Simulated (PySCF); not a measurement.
Run report: C$_{5}$H$_{4}$ClN, NMR shielding calculation

The run: NMR shielding calculation of C$_{5}$H$_{4}$ClN (2-chloropyridine). Method and program: GIAO B3LYP/pcSseg-1 NMR shielding, non-relativistic, gas phase (PySCF 2.14.0).

The geometry comes from this level: GFN2-xTB, MD frame at 6100.5 fs, 300 K. Figures and captions count atoms from 1; the log counts them from 0 in places.

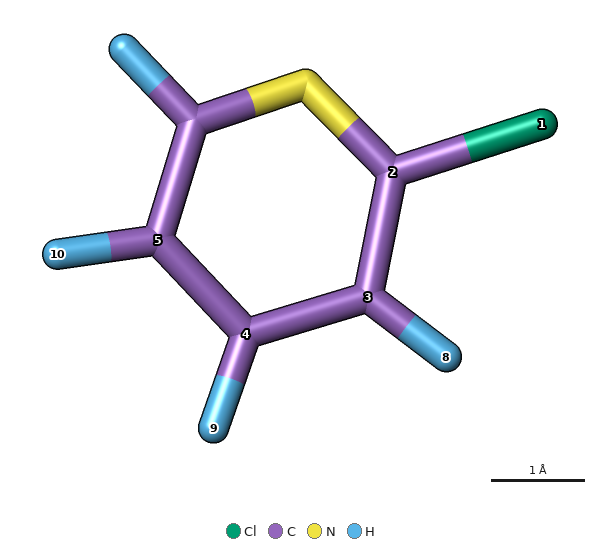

**Figure 1.** The input geometry (stick view, seen on its broad side; atoms are numbered from 1 in the order of the input). Bond lengths as drawn: C–C 1.37 to 1.40 Å, C–Cl 1.70 Å, C–H 1.07 to 1.11 Å and C–N 1.31 to 1.35 Å.

### The input
```
{"job": {"kind": "nmr", "xc": "B3LYP", "basis": "pcSseg-1", "pop": false}, "charge": 0, "multiplicity": 1}
Cl    -1.575046     3.167354     0.693260
C     -2.625787     3.406558     2.012741
C     -3.257734     2.305372     2.579074
C     -3.989790     2.483321     3.741556
C     -3.933757     3.748358     4.333356
C     -3.346612     4.762634     3.623468
N     -2.730167     4.666086     2.475252
H     -3.088479     1.365370     2.097914
H     -4.538071     1.713331     4.292723
H     -4.431134     4.034907     5.286212
H     -3.399565     5.782035     4.008079
```

The first line tells a small driver script what to run in PySCF; the rest is the geometry in Å.

Run as:
```bash
OMP_NUM_THREADS=1 python <driver script> task.json out
```

### Output
```
coarse grid: 10600 points
cycle   1  E = -707.7576339263  dE =  1.257e+00  |g| = 4.102e-01  |ddm| = 3.361e+00
cycle   2  E = -707.7137227091  dE =  4.391e-02  |g| = 6.184e-01  |ddm| = 9.569e-01
cycle   3  E = -707.7974651297  dE = -8.374e-02  |g| = 9.448e-02  |ddm| = 5.457e-01
cycle   4  E = -707.7994576870  dE = -1.993e-03  |g| = 4.202e-02  |ddm| = 1.363e-01
cycle   5  E = -707.7998854373  dE = -4.278e-04  |g| = 1.401e-02  |ddm| = 4.977e-02
cycle   6  E = -707.7999321750  dE = -4.674e-05  |g| = 2.627e-03  |ddm| = 1.469e-02
cycle   7  E = -707.7999335012  dE = -1.326e-06  |g| = 1.032e-03  |ddm| = 3.003e-03
final grid: 100272 points
cycle   8  E = -707.8481318923  dE = -2.002e-05  |g| = 5.277e-03  |ddm| = 2.171e-02
cycle   9  E = -707.8481271204  dE =  4.772e-06  |g| = 6.833e-03  |ddm| = 1.291e-02
cycle  10  E = -707.8481391229  dE = -1.200e-05  |g| = 5.095e-04  |ddm| = 7.687e-03
cycle  11  E = -707.8481391627  dE = -3.982e-08  |g| = 2.987e-04  |ddm| = 6.850e-04
cycle  12  E = -707.8481391831  dE = -2.042e-08  |g| = 6.964e-05  |ddm| = 3.339e-04
cycle  13  E = -707.8481391843  dE = -1.144e-09  |g| = 2.058e-05  |ddm| = 9.598e-05
cycle  14  E = -707.8481391844  dE = -9.572e-11  |g| = 7.556e-06  |ddm| = 2.294e-05
```

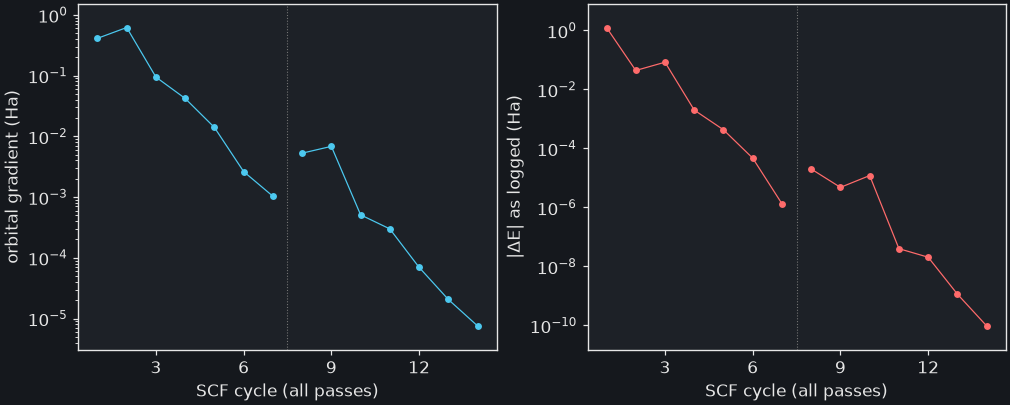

**Figure 2.** Convergence of the self-consistent field: orbital gradient and size of the energy change against the SCF cycle. The dotted line marks the change from a coarse to the final integration grid. The first 7 cycles use a coarse grid, the final grid takes over at cycle 8, and the field converges after 14 cycles in all.

```
converged SCF energy = -707.8481391844

GIAO shielding tensors (ppm)
atom      isotropic    diamagn.    paramagn.     s11        s22        s33       span
  0 Cl     634.563    1153.033    -518.470    440.926    500.052    962.712    521.786
  1 C       10.546     256.015    -245.469    -93.614     34.740     90.513    184.127
  2 C       53.260     256.716    -203.456    -44.191     52.273    151.699    195.890
  3 C       38.302     248.410    -210.108    -71.691     13.489    173.107    244.799
  4 C       53.258     257.553    -204.295    -61.235     54.126    166.883    228.118
  5 C       26.203     244.265    -218.062    -79.959     21.294    137.274    217.232
  6 N      -92.013     329.335    -421.349   -356.114   -170.963    251.038    607.152
  7 H       24.649      36.695     -12.046     20.452     23.692     29.804      9.352
  8 H       23.807      28.508      -4.701     20.883     23.988     26.552      5.669
  9 H       24.316      22.185       2.131     21.768     24.181     27.000      5.232
 10 H       23.310      21.526       1.783     18.711     24.351     26.867      8.157
```

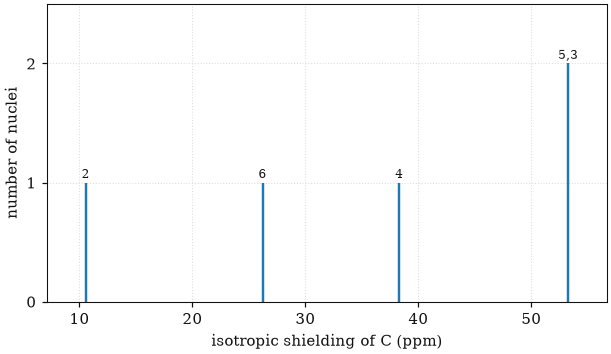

**Figure 3.** Isotropic shieldings of the carbon nuclei in this fixed geometry, labelled by atom number; shielding grows to the right, so chemical shift grows to the left. The least shielded is C2 (10.5 ppm), the most shielded C3 (53.3 ppm).

### Results in brief

| quantity | value |
| --- | --- |
| outcome | converged |
| total energy | −707.848139 hartree |
| HOMO | −7.26 eV |
| LUMO | −1.44 eV |
| dipole moment | 3.18 D |
| isotropic shielding, Cl | 634.6 ppm |
| isotropic shielding, C | 10.5 to 53.3 ppm |
| isotropic shielding, N | −92.0 ppm |
| isotropic shielding, H | 23.3 to 24.6 ppm |
| hardware | 1 CPU thread, shared host |
| wall time | 12 s |
| peak memory | 0.74 GiB |

Hardware used: one thread of Arm Neoverse V1. The machine was shared with other jobs.
